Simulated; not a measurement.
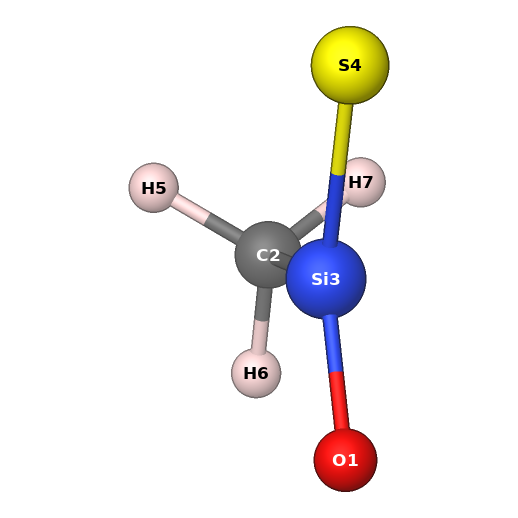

C2 lies behind Si3. The molecule seen a little off the Si3–C2 bond, Si3 in front. Atoms fade into the background with distance from the viewer. Charge −1, singlet. Computed geometry: PBE-D4/def2-SVPD optimisation. No frequency run is at hand to confirm it as a minimum.

> What is the torsion angle S4–Si3–C2–H5? The sign is positive where the front bond must turn clockwise to cover the back bond.

−58°, synclinal (gauche).

Cost: the calculation behind this (7 atoms in its input) took 12 s on 2 threads of Arm Neoverse V2. The host was shared, and the program was a development build.
